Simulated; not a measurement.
```xyz
9

Al   -0.3484   -0.4211    0.3045
F     0.8024    2.0586   -1.0992
O    -1.8083   -0.5107   -0.5499
O    -0.2721   -0.1410    1.9726
H     1.3541    1.3491   -1.2714
O     1.2238   -0.7759   -0.5159
H    -1.8878   -0.6670   -1.4940
H    -1.0149    0.0443    2.5541
H     1.9510   -0.9363    0.0992
```

Not at a stationary point (largest force 1.8 eV/Å).

Method: RKS B3LYP/def2-SVP.

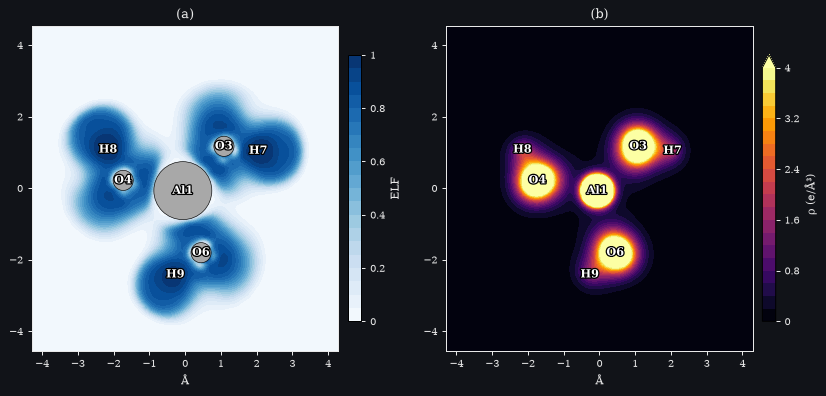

AlH₃O₃···HF. (a) electron localisation function; (b) electron density on the plane of atoms Al1, O4 and H8. Grey discs cover the atomic cores in the ELF map.

Q: Read the bonding off the picture.

A: The plane passes through Al, O and H nuclei.
Al–O (1.69 Å): the density is about 0.86 e/Å³ at the midpoint; the ELF peaks at about 0.85 in the valence shell of O, 0.6 Å from its nucleus, and is about 0.45 at the midpoint.
Al–O (1.81 Å): the density is about 0.69 e/Å³ at the midpoint; the ELF peaks at about 0.90 in the valence shell of O, 0.7 Å from its nucleus, and is about 0.50 at the midpoint.
O–H (0.96 Å): ρ at the midpoint is about 3.7 e/Å³; the ELF climbs to about 1 towards the hydrogen, as it does in any bond to H: a covalent bond by its length.
The ELF also peaks beside O6, O4 and O3, away from the bonds: lone-pair regions.

Run time: the B3LYP/def2-SVP relaxation behind this (9 atoms in its input) took 22 s of wall time on 2 threads of Arm Neoverse V1, with a peak memory of 0.19 GiB. Launch command: `dft run input.yaml --threads 2 --pin off --max-ram 3072MiB --backend cpu --events-out ev --progress --plain --runs-dir out`. The host was shared, so the time is rough. The program was a development build.
